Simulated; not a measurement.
# BiBr₃: crystal structure

BiBr₃ (space group Pm3̄m, No. 221), a = 5.651 Å. Cell and atoms were relaxed with PBEsol.

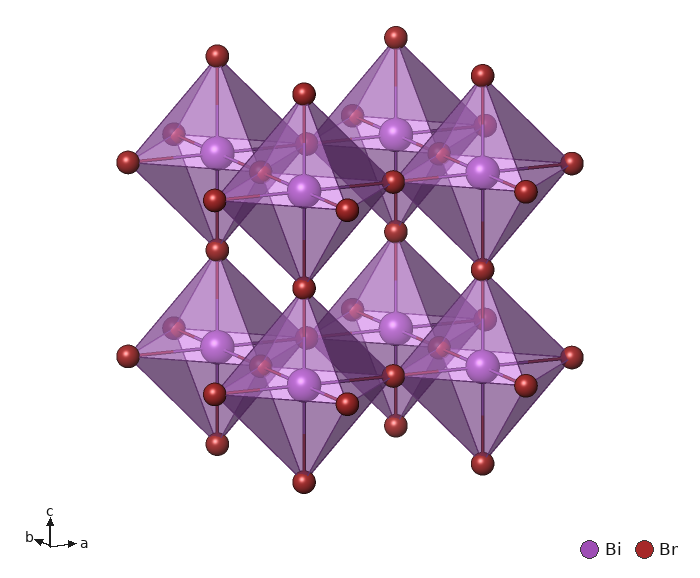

The Bi atoms sit inside the shaded polyhedra. The frame is the conventional cell. Atoms beyond the cell are drawn where they complete the neighbours of those inside.

Around each Bi lie six Br, at the corners of a regular octahedron, 2.83 Å away. The BiBr₆ octahedra share corners with one another. Each Br is bound to two Bi. Taken together, the bonds run through the whole crystal in three dimensions.

The conventional cell holds 1 formula unit in 180.5 Å³, which makes a density of 4.13 g/cm³. This arrangement was built for the calculation; it isn't taken from a measured crystal.

The run (cell relaxation, PBEsol, BiBr3, 4 atoms, k-mesh 6×6×6, cutoff 420 eV) took 16 s on 4 threads of Arm Neoverse N1, shared host.
